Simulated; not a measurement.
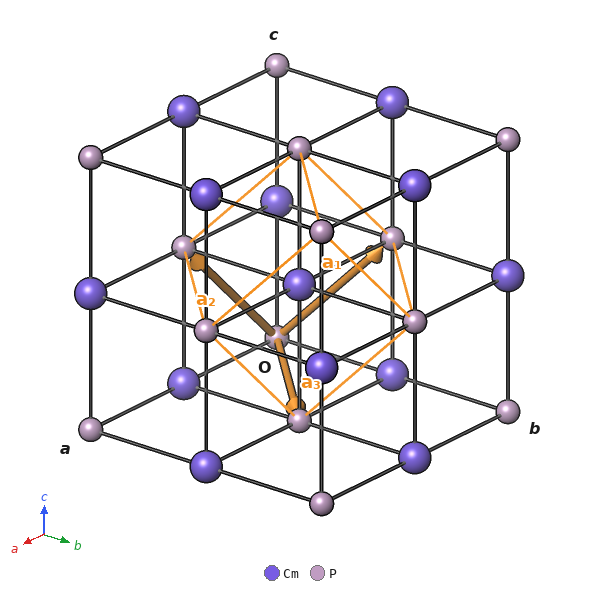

Crystal: CmP, coordinates from a relaxation at fixed volume with DFT PBEsol, scalar-relativistic, plane waves, PAW; the starting structure was generated, so it need not be a known form of this composition. The conventional cell (thin) and a primitive cell (coloured, vectors a₁, a₂, a₃). The drawing is computed from the coordinates (standard cell, symmetry found to 0.002 Å).

a = 5.681 Å, b = 5.681 Å, c = 5.681 Å, α = 90.00°, β = 90.00°, γ = 90.00°.

What is the centring, and how are the primitive vectors built?

Answer. F, face-centred cubic, with lattice points at (0, 0, 0), (1/2, 1/2, 0), (1/2, 0, 1/2), (0, 1/2, 1/2). a₁ = 1/2 b + 1/2 c; a₂ = 1/2 a + 1/2 c; a₃ = 1/2 a + 1/2 b.

Give the primitive cell's size and content.

Answer. Edges 4.017, 4.017, 4.017 Å; angles 60.00°, 60.00°, 60.00°; volume 45.83 Å³, 1/4 of the conventional cell; 2 of its 8 atoms.

Cost: the PBEsol fixed-volume relaxation behind this (2 atoms in its input) took 7.9 s of wall time on 4 threads (processor not recorded). The program was a development build.
